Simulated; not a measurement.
# Y on Mg(0001): change of the work function, part 2 of 4

Aim: the work function of Mg(0001) at several coverages of Y (fcc site), and the dipole that each adsorbate carries.

Plane-wave DFT, PBE, built-in PAW.

So far, work function, upper face (eV): step 2 (the clean slab) 3.79.

### 3. The covered slab, k-mesh 4×4×1, coverage 0.111 ML

System of this step: Y/Mg(0001). The cell holds 37 atoms: 36 Mg and 1 Y. Its edges and angles: a = 9.630 Å, b = 9.630 Å, c = 28.710 Å, α = 90.0°, β = 90.0°, γ = 60.0°. Vacuum lies along c.

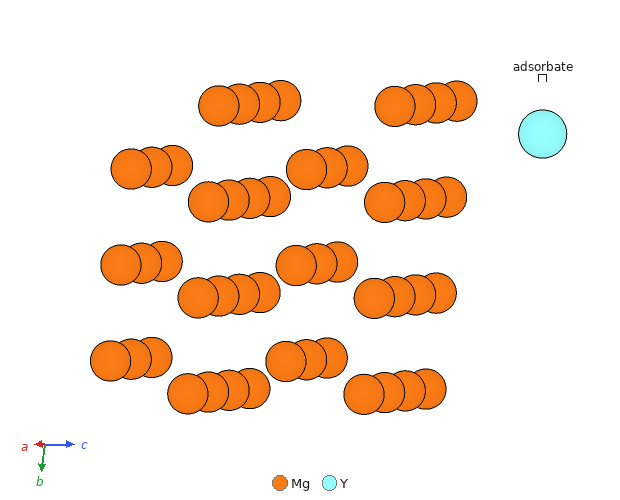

The cell of this step (magnesium orange, yttrium light teal). Some periodic images of atoms are drawn too.

The clean slab as it ended is repeated in the plane and the adsorbate is set on one face; the cell's size fixes the coverage, and the k-mesh shrinks with it to keep the sampling density about even. Adsorbate and upper layers relax, since the dipole depends on the height.

input.yaml reads:

```yaml
crystal:
  lattice:
    - [9.6299999999, 0.0, 0.0]
    - [4.815, 8.3398246384, 0.0]
    - [0.0, 0.0, 28.7098244085]
  atoms:
    - { symbol: Mg, position: [0.2222222222, 0.2222222222, 0.3134815411] }
    - { symbol: Mg, position: [0.0, 0.0, 0.4042699751] }
    - { symbol: Mg, position: [0.2222222222, 0.2222222222, 0.4952359608] }
    - { symbol: Mg, position: [0.0, 0.0, 0.5868460408] }
    - { symbol: Mg, position: [0.2222222222, 0.5555555556, 0.3134815411] }
    - { symbol: Mg, position: [0.0, 0.3333333333, 0.4042699751] }
    - { symbol: Mg, position: [0.2222222222, 0.5555555556, 0.4952359608] }
    - { symbol: Mg, position: [0.0, 0.3333333333, 0.5868460408] }
    - { symbol: Mg, position: [0.2222222222, 0.8888888889, 0.3134815411] }
    - { symbol: Mg, position: [0.0, 0.6666666667, 0.4042699751] }
    - { symbol: Mg, position: [0.2222222222, 0.8888888889, 0.4952359608] }
    - { symbol: Mg, position: [0.0, 0.6666666667, 0.5868460408] }
    - { symbol: Mg, position: [0.5555555556, 0.2222222222, 0.3134815411] }
    - { symbol: Mg, position: [0.3333333333, 0.0, 0.4042699751] }
    - { symbol: Mg, position: [0.5555555556, 0.2222222222, 0.4952359608] }
    - { symbol: Mg, position: [0.3333333333, 0.0, 0.5868460408] }
    - { symbol: Mg, position: [0.5555555556, 0.5555555556, 0.3134815411] }
    - { symbol: Mg, position: [0.3333333333, 0.3333333333, 0.4042699751] }
    - { symbol: Mg, position: [0.5555555556, 0.5555555556, 0.4952359608] }
    - { symbol: Mg, position: [0.3333333333, 0.3333333333, 0.5868460408] }
    - { symbol: Mg, position: [0.5555555556, 0.8888888889, 0.3134815411] }
    - { symbol: Mg, position: [0.3333333333, 0.6666666667, 0.4042699751] }
    - { symbol: Mg, position: [0.5555555556, 0.8888888889, 0.4952359608] }
    - { symbol: Mg, position: [0.3333333333, 0.6666666667, 0.5868460408] }
    - { symbol: Mg, position: [0.8888888889, 0.2222222222, 0.3134815411] }
    - { symbol: Mg, position: [0.6666666667, 0.0, 0.4042699751] }
    - { symbol: Mg, position: [0.8888888889, 0.2222222222, 0.4952359608] }
    - { symbol: Mg, position: [0.6666666667, 0.0, 0.5868460408] }
    - { symbol: Mg, position: [0.8888888889, 0.5555555556, 0.3134815411] }
    - { symbol: Mg, position: [0.6666666667, 0.3333333333, 0.4042699751] }
    - { symbol: Mg, position: [0.8888888889, 0.5555555556, 0.4952359608] }
    - { symbol: Mg, position: [0.6666666667, 0.3333333333, 0.5868460408] }
    - { symbol: Mg, position: [0.8888888889, 0.8888888889, 0.3134815411] }
    - { symbol: Mg, position: [0.6666666667, 0.6666666667, 0.4042699751] }
    - { symbol: Mg, position: [0.8888888889, 0.8888888889, 0.4952359608] }
    - { symbol: Mg, position: [0.6666666667, 0.6666666667, 0.5868460408] }
    - { symbol: "Y", position: [0.1111111111, 0.1111111111, 0.6865184589] }
kpoints:
  mp_grid: { grid: [4, 4, 1] }
hamiltonian:
  xc: pbe
scf:
  occupations: { method: fermi_dirac, width: 0.1 }
  convergence: { dr2_threshold: 1.0e-08 }
efield:
  axis: 3
  dipole_correction: true
  ramp_position: 0.97
  ramp_width: 0.06
relax:
  f_tol: 0.02
  max_steps: 60
  constraints:
    - { sites: [0, 1, 4, 5, 8, 9, 12, 13, 16, 17, 20, 21, 24, 25, 28, 29, 32, 33] }
output:
  write_potential: true
  write_density: true
  volumetric_format: npy
```

Launch:

```console
$ dft run input.yaml --threads 4 --pin off --max-ram 16384MiB --backend cpu --events-out ev --progress --plain --runs-dir out
```

Numbers of over 12 decimals in the logs are rounded to 6 here.

Log:

```text
[...]
Crystal: 37 atoms, lattice volume = 2305.758 Å³
Basis set: ecut = 420 eV, 44945 PW (Γ), exchange–correlation on 144×144×384 points (8 copies of the dense FFT grid, shifted against one another)
Bands: 223, of which v1, the nominal top of the filled ones, is band 186 counted from 1 (185 counted from 0)
Symmetry: 6 space group operations
[...]
k-points: 4 of 16 (time reversal used)
[...]
SCF iter   1: F=—  HF=-73097.971263 eV  |F-HF|=—  |Δ(HF+E_count)|=         —  Δρ=1.06e-3  dr2=9.79e-2  ethr=1.77e-3  p=0.345 e·Å  D=2.71e-2 V/Å  ΔV_dip=-0.78 eV  dr2_dipole=2.39e-3  V_vac-E_F(+/−)=3.00/3.78 eV  ⟨swp⟩=17.0  Hψ=5414  notcnv=0  defer=2
[...]
SCF iter   9: F=-73097.964493 eV  HF=-73097.964493 eV  |F-HF|=3.35e-10  |Δ(HF+E_count)|=   8.92e-9  Δρ=1.83e-7  dr2=2.23e-9  ethr=2.70e-12  p=0.317 e·Å  D=2.49e-2 V/Å  ΔV_dip=-0.72 eV  dr2_dipole=1.56e-11  V_vac-E_F(+/−)=3.03/3.74 eV  ⟨swp⟩=10.0  Hψ=4602  notcnv=0
SCF 1 converged in 9 iterations: F = -73097.964493 eV  dr2 = 2.23e-9
[...]
relax step   1: F+E_penalty+E_count = -73097.96449302 eV  Δ(F+E_penalty+E_count) = +0.000e0 eV  max|allowed force component| = 9.801e-1 eV/Å  Δτ_max = 0.0000 Å  (9 SCF iters, accepted)
[...]
SCF iter   9: F=-73098.129716 eV  HF=-73098.129716 eV  |F-HF|=1.16e-9  |Δ(HF+E_count)|=   1.18e-8  Δρ=1.44e-7  dr2=5.65e-10  ethr=2.70e-12  p=0.348 e·Å  D=2.73e-2 V/Å  ΔV_dip=-0.78 eV  dr2_dipole=1.15e-11  V_vac-E_F(+/−)=2.95/3.74 eV  ⟨swp⟩=9.2  Hψ=5054  notcnv=0
SCF 2 converged in 9 iterations: F = -73098.129716 eV  dr2 = 5.65e-10
[...]
relax step   2: F+E_penalty+E_count = -73098.12971638 eV  Δ(F+E_penalty+E_count) = -1.652e-1 eV  max|allowed force component| = 7.281e-1 eV/Å  Δτ_max = 0.1984 Å  (9 SCF iters, accepted)
SCF iter   1: F=—  HF=-73098.248768 eV  |F-HF|=—  |Δ(HF+E_count)|=         —  Δρ=1.55e-3  dr2=1.60e-1  ethr=1.41e-4  p=0.348 e·Å  D=2.73e-2 V/Å  ΔV_dip=-0.78 eV  dr2_dipole=1.37e-2  V_vac-E_F(+/−)=2.96/3.75 eV  ⟨swp⟩=4.8  Hψ=1828  notcnv=0
[...]
SCF iter   9: F=-73098.227460 eV  HF=-73098.227460 eV  |F-HF|=6.64e-9  |Δ(HF+E_count)|=   1.00e-8  Δρ=2.24e-7  dr2=1.84e-9  ethr=2.70e-12  p=0.379 e·Å  D=2.97e-2 V/Å  ΔV_dip=-0.85 eV  dr2_dipole=2.18e-11  V_vac-E_F(+/−)=2.88/3.73 eV  ⟨swp⟩=9.0  Hψ=5042  notcnv=0
SCF 3 converged in 9 iterations: F = -73098.227460 eV  dr2 = 1.84e-9
relax step   3: F+E_penalty+E_count = -73098.22745955 eV  Δ(F+E_penalty+E_count) = -9.774e-2 eV  max|allowed force component| = 1.507e-1 eV/Å  Δτ_max = 0.1947 Å  (9 SCF iters, accepted)
[...]
relax step   4: F+E_penalty+E_count = -73098.28732794 eV  Δ(F+E_penalty+E_count) = -5.987e-2 eV  max|allowed force component| = 4.092e-2 eV/Å  Δτ_max = 0.1942 Å  (9 SCF iters, accepted)
[...]
relax step   5: F+E_penalty+E_count = -73098.29211892 eV  Δ(F+E_penalty+E_count) = -4.791e-3 eV  max|allowed force component| = 7.872e-2 eV/Å  Δτ_max = 0.0731 Å  (9 SCF iters, accepted)
SCF iter   1: F=—  HF=-73098.296347 eV  |F-HF|=—  |Δ(HF+E_count)|=         —  Δρ=2.16e-4  dr2=3.11e-3  ethr=3.05e-5  p=0.383 e·Å  D=3.01e-2 V/Å  ΔV_dip=-0.86 eV  dr2_dipole=1.76e-5  V_vac-E_F(+/−)=2.87/3.74 eV  ⟨swp⟩=3.2  Hψ=1594  notcnv=0  defer=1
[...]
SCF iter   8: F=-73098.296425 eV  HF=-73098.296425 eV  |F-HF|=7.57e-10  |Δ(HF+E_count)|=   1.67e-8  Δρ=1.32e-7  dr2=1.04e-9  ethr=2.70e-12  p=0.384 e·Å  D=3.02e-2 V/Å  ΔV_dip=-0.87 eV  dr2_dipole=4.88e-13  V_vac-E_F(+/−)=2.87/3.73 eV  ⟨swp⟩=9.0  Hψ=4362  notcnv=0
SCF 6 converged in 8 iterations: F = -73098.296425 eV  dr2 = 1.04e-9
relax step   6: F+E_penalty+E_count = -73098.29642498 eV  Δ(F+E_penalty+E_count) = -4.306e-3 eV  max|allowed force component| = 1.418e-2 eV/Å  Δτ_max = 0.0290 Å  (8 SCF iters, accepted)
NSCF: frozen V_eff on 4 k-points
[...]
SCF converged after 8 iterations
Free energy (F): -73098.296425 eV
[...]
Internal energy: -73097.621234 eV  (E = F + TS)
E sigma→0 (E₀):  -73097.958829 eV
Entropy (-TS):   -0.675191 eV (-18.248 meV/atom)
Fermi energy:    0.149335 eV
Dipole field:    D = 0.030168 V/Å  (p = 0.384415 e·Å, saw-weighted, corrected)
Work function:   Φ+ = 2.8687 eV   Φ− = 3.7348 eV
[...]
--- Forces (eV/Å), atoms counted from 1 ---
  atom   1  Mg     0.00283905     0.00163913    -0.03270367
  atom   2  Mg    -0.01276860    -0.00737195    -0.00498745
  atom   3  Mg     0.00220336     0.00127211     0.00523439
  atom   4  Mg    -0.00159568    -0.00092126    -0.00758910
  atom   5  Mg     0.00865308    -0.00499586    -0.01590790
  atom   6  Mg     0.00000000     0.01474391    -0.00498745
  atom   7  Mg    -0.00166511     0.00096135     0.00339472
  atom   8  Mg     0.00000000     0.00184253    -0.00758910
  atom   9  Mg    -0.00000000    -0.00327826    -0.03270367
  atom  10  Mg     0.03058336    -0.01765731     0.01498817
  atom  11  Mg    -0.00000000    -0.00254422     0.00523439
  atom  12  Mg    -0.00265712     0.00153409    -0.00261394
  atom  13  Mg     0.00000000     0.00999172    -0.01590790
  atom  14  Mg     0.01276860    -0.00737195    -0.00498745
  atom  15  Mg    -0.00000000    -0.00192270     0.00339472
  atom  16  Mg     0.00159568    -0.00092126    -0.00758910
  atom  17  Mg    -0.00865308    -0.00499586    -0.01590790
  atom  18  Mg     0.05618246     0.03243696     0.05181498
  atom  19  Mg     0.00166511     0.00096135     0.00339472
  atom  20  Mg     0.00021398     0.00012354    -0.00191750
  atom  21  Mg     0.01164341    -0.00672232    -0.02039110
  atom  22  Mg    -0.00000000    -0.06487391     0.05181498
  atom  23  Mg     0.00051954    -0.00029996     0.00594856
  atom  24  Mg    -0.00000000    -0.00024709    -0.00191750
  atom  25  Mg    -0.00283905     0.00163913    -0.03270367
  atom  26  Mg     0.00000000     0.03531462     0.01498817
  atom  27  Mg    -0.00220336     0.00127211     0.00523439
  atom  28  Mg    -0.00000000    -0.00306818    -0.00261394
  atom  29  Mg     0.00000000     0.01344465    -0.02039110
  atom  30  Mg    -0.05618246     0.03243696     0.05181498
  atom  31  Mg     0.00000000     0.00059992     0.00594856
  atom  32  Mg    -0.00021398     0.00012354    -0.00191750
  atom  33  Mg    -0.01164341    -0.00672232    -0.02039110
  atom  34  Mg    -0.03058336    -0.01765731     0.01498817
  atom  35  Mg    -0.00051954    -0.00029996     0.00594856
  atom  36  Mg     0.00265712     0.00153409    -0.00261394
  atom  37  Y      0.00000000    -0.00000000     0.01417775
  max |Σ_I F_I| component: 1.17e-5 eV/Å
--- Band table (eV) ---
  k-point 0: bands = [... 182 lower, -0.1608, 0.2786, 0.3241, 0.3241, 0.4213, 0.4692, 0.4692, 0.5145, ... 33 higher]
  k-point 1: bands = [... 182 lower, -0.0448, 0.0015, 0.1399, 0.1479, 0.3780, 0.4717, 0.4813, 0.6042, ... 33 higher]
  k-point 2: bands = [... 182 lower, 0.1035, 0.1557, 0.1995, 0.2291, 0.2566, 0.3359, 0.3379, 0.3648, ... 33 higher]
  k-point 3: bands = [... 182 lower, -0.3349, -0.2969, -0.2288, -0.0870, 0.0615, 0.1182, 0.4463, 0.4877, ... 33 higher]
--- Relaxed structure (6 steps of the walk, 6 accepted, 0 SCFs on fresh bases) ---
  F+E_penalty+E_count = -73098.29642498 eV   max|allowed force component| = 1.418e-2 eV/Å
  atoms:
    - { symbol: Mg, position: [0.222222, 0.222222, 0.3134815411] }
    - { symbol: Mg, position: [1.1111101403313757e-11, 1.1111101403313757e-11, 0.4042699751] }
    - { symbol: Mg, position: [0.224056, 0.224056, 0.493021] }
    - { symbol: Mg, position: [-0.004749, -0.004749, 0.579377] }
    - { symbol: Mg, position: [0.222222, 0.555556, 0.3134815411] }
    - { symbol: Mg, position: [1.1111084274872951e-11, 0.333333, 0.4042699751] }
    - { symbol: Mg, position: [0.223154, 0.555090, 0.497651] }
    - { symbol: Mg, position: [-0.004749, 0.342831, 0.579377] }
    - { symbol: Mg, position: [0.222222, 0.888889, 0.3134815411] }
    - { symbol: Mg, position: [-2.2222224060897133e-11, 0.666667, 0.4042699751] }
    - { symbol: Mg, position: [0.224056, 0.885221, 0.493021] }
    - { symbol: Mg, position: [-0.00179131, 0.667562, 0.587785] }
    - { symbol: Mg, position: [0.555556, 0.222222, 0.3134815411] }
    - { symbol: Mg, position: [0.333333, 1.1111101403313757e-11, 0.4042699751] }
    - { symbol: Mg, position: [0.555090, 0.223154, 0.497651] }
    - { symbol: Mg, position: [0.342831, -0.004749, 0.579377] }
    - { symbol: Mg, position: [0.555556, 0.555556, 0.3134815411] }
    - { symbol: Mg, position: [0.333333, 0.333333, 0.4042699751] }
    - { symbol: Mg, position: [0.555090, 0.555090, 0.497651] }
    - { symbol: Mg, position: [0.329671, 0.329671, 0.592189] }
    - { symbol: Mg, position: [0.555556, 0.888889, 0.3134815411] }
    - { symbol: Mg, position: [0.333333, 0.666667, 0.4042699751] }
    - { symbol: Mg, position: [0.558955, 0.887189, 0.493353] }
    - { symbol: Mg, position: [0.329671, 0.673992, 0.592189] }
    - { symbol: Mg, position: [0.888889, 0.222222, 0.3134815411] }
    - { symbol: Mg, position: [0.666667, -2.2222234688031943e-11, 0.4042699751] }
    - { symbol: Mg, position: [0.885221, 0.224056, 0.493021] }
    - { symbol: Mg, position: [0.667562, -0.00179131, 0.587785] }
    - { symbol: Mg, position: [0.888889, 0.555556, 0.3134815411] }
    - { symbol: Mg, position: [0.666667, 0.333333, 0.4042699751] }
    - { symbol: Mg, position: [0.887189, 0.558955, 0.493353] }
    - { symbol: Mg, position: [0.673992, 0.329671, 0.592189] }
    - { symbol: Mg, position: [0.888889, 0.888889, 0.3134815411] }
    - { symbol: Mg, position: [0.666667, 0.666667, 0.4042699751] }
    - { symbol: Mg, position: [0.887189, 0.887189, 0.493353] }
    - { symbol: Mg, position: [0.667562, 0.667562, 0.587785] }
    - { symbol: Y, position: [0.111111, 0.111111, 0.663541] }
```

Elapsed: 7.7 min, on 4 threads of Arm Neoverse V1, shared host; peak memory 8.2 GiB.

Relaxation path:

| step | energy less that of the first step (eV) | largest force component (eV/Å) |
| --- | --- | --- |
| 1 | 0.0000 | 0.9801 |
| 2 | -0.1652 | 0.7281 |
| 3 | -0.2630 | 0.1507 |
| 4 | -0.3228 | 0.0409 |
| 5 | -0.3276 | 0.0787 |
| 6 | -0.3319 | 0.0142 |

The run keeps the 6 symmetry operations that it works with, so distortions that break them were not tested.

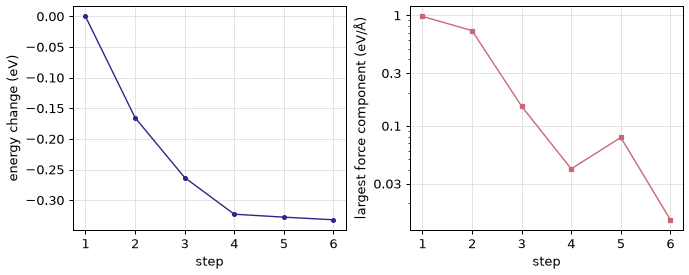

Energy and largest force along the relaxation.

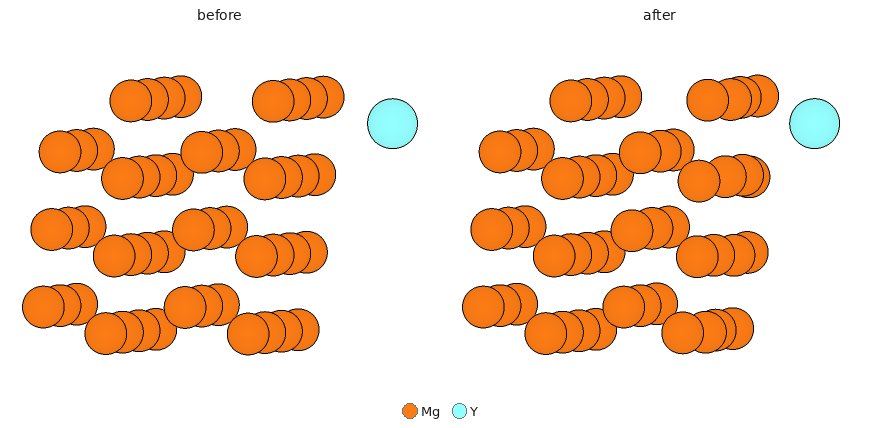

Before and after, at one scale.

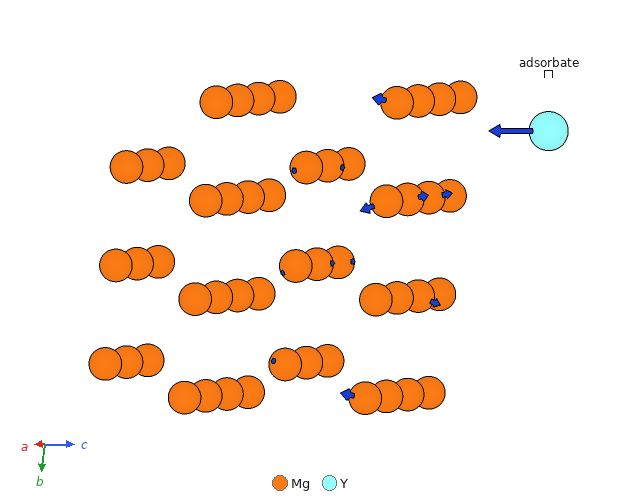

Displacements in the relaxation, exaggerated; the longest in the cell stands for 0.66 Å. Some periodic images of atoms are drawn too.

The atoms that moved most (Å):

| atom | dx | dy | dz | length |
| --- | --- | --- | --- | --- |
| Y37 | 0.000 | 0.000 | -0.660 | 0.660 |
| Mg16 | 0.069 | -0.040 | -0.214 | 0.229 |
| Mg4 | -0.069 | -0.040 | -0.214 | 0.229 |
| Mg8 | 0.000 | 0.079 | -0.214 | 0.229 |
| Mg20 | -0.053 | -0.031 | 0.153 | 0.165 |
| Mg24 | 0.000 | 0.061 | 0.153 | 0.165 |
| Mg32 | 0.053 | -0.031 | 0.153 | 0.165 |
| Mg11 | 0.000 | -0.031 | -0.064 | 0.071 |

Final coordinates:

```cif
data_structure
_symmetry_space_group_name_H-M 'P 1'
_symmetry_Int_Tables_number 1
_cell_length_a 9.6300
_cell_length_b 9.6300
_cell_length_c 28.7098
_cell_angle_alpha 90.000
_cell_angle_beta 90.000
_cell_angle_gamma 60.000
_cell_volume 2305.76
loop_
_atom_site_label
_atom_site_type_symbol
_atom_site_fract_x
_atom_site_fract_y
_atom_site_fract_z
_atom_site_occupancy
Mg1 Mg 0.22222 0.22222 0.31348 1
Mg2 Mg 0.00000 0.00000 0.40427 1
Mg3 Mg 0.22406 0.22406 0.49302 1
Mg4 Mg 0.99525 0.99525 0.57938 1
Mg5 Mg 0.22222 0.55556 0.31348 1
Mg6 Mg 0.00000 0.33333 0.40427 1
Mg7 Mg 0.22315 0.55509 0.49765 1
Mg8 Mg 0.99525 0.34283 0.57938 1
Mg9 Mg 0.22222 0.88889 0.31348 1
Mg10 Mg 0.00000 0.66667 0.40427 1
Mg11 Mg 0.22406 0.88522 0.49302 1
Mg12 Mg 0.99821 0.66756 0.58779 1
Mg13 Mg 0.55556 0.22222 0.31348 1
Mg14 Mg 0.33333 0.00000 0.40427 1
Mg15 Mg 0.55509 0.22315 0.49765 1
Mg16 Mg 0.34283 0.99525 0.57938 1
Mg17 Mg 0.55556 0.55556 0.31348 1
Mg18 Mg 0.33333 0.33333 0.40427 1
Mg19 Mg 0.55509 0.55509 0.49765 1
Mg20 Mg 0.32967 0.32967 0.59219 1
Mg21 Mg 0.55556 0.88889 0.31348 1
Mg22 Mg 0.33333 0.66667 0.40427 1
Mg23 Mg 0.55896 0.88719 0.49335 1
Mg24 Mg 0.32967 0.67399 0.59219 1
Mg25 Mg 0.88889 0.22222 0.31348 1
Mg26 Mg 0.66667 0.00000 0.40427 1
Mg27 Mg 0.88522 0.22406 0.49302 1
Mg28 Mg 0.66756 0.99821 0.58779 1
Mg29 Mg 0.88889 0.55556 0.31348 1
Mg30 Mg 0.66667 0.33333 0.40427 1
Mg31 Mg 0.88719 0.55896 0.49335 1
Mg32 Mg 0.67399 0.32967 0.59219 1
Mg33 Mg 0.88889 0.88889 0.31348 1
Mg34 Mg 0.66667 0.66667 0.40427 1
Mg35 Mg 0.88719 0.88719 0.49335 1
Mg36 Mg 0.66756 0.66756 0.58779 1
Y37 Y 0.11111 0.11111 0.66354 1
```

This step gave:

* energy at zero smearing: -73097.9588 eV
* work function, upper face: 2.869 eV
* work function, lower face: 3.735 eV
* dipole along the normal: 0.3844 e·Å
* step between the vacuum levels: -0.8661 eV

Running mean over 2.60652 Å of the planar mean; the ramp of the sawtooth is left out. The electron's electrostatic potential energy less the Fermi level by z:

| z (Å) | electron's electrostatic potential energy less the Fermi level (eV) |
| --- | --- |
| 4 | 3.73 |
| 5 | 3.72 |
| 6 | 3.59 |
| 7 | 2.56 |
| 8 | -2.10 |
| 9 | -4.03 |
| 10 | -4.04 |
| 11 | -4.02 |
| 12 | -4.02 |
| 13 | -4.06 |
| 14 | -4.02 |
| 15 | -4.00 |
| 16 | -3.88 |
| 17 | -4.00 |
| 18 | -2.19 |
| 19 | 1.13 |
| 20 | 1.86 |
| 21 | 2.60 |
| 22 | 2.83 |
| 23 | 2.86 |
| 24 | 2.87 |
| 25 | 2.87 |

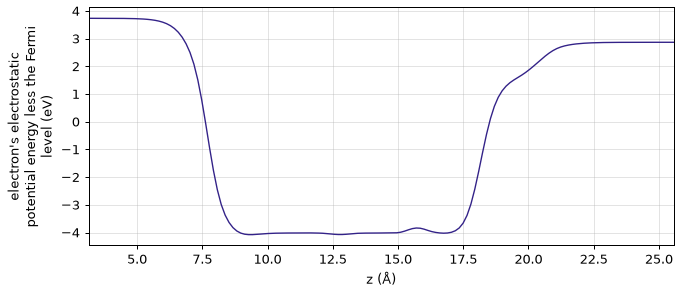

Electron's electrostatic potential energy less the Fermi level, plotted against z.

The relaxation took 6 steps and lowered the energy by 0.33 eV; the largest force on the free atoms ends at 0.014 eV/Å.

The covered face has 2.87 eV, -0.92 eV against the clean one; the bare back face has moved by -0.06 eV, a measure of how thin the slab is.

(Part 2 of 4 ends here.)

[Logs are printed without paths, hosts, clocks, repeated set-up lines and the standing remarks that a program may print on its own settings, such as how far it seeks lower states.]

[Hosts, paths, dates, database ids (printed as entryN), source tags and the programs' standing remarks are cut or masked in the printed files.]

[Maps of the electrostatic potential energy from the program leave out the sawtooth potential of an applied field or a dipole correction, so their vacuum need not be flat; planar profiles and work functions include it.]
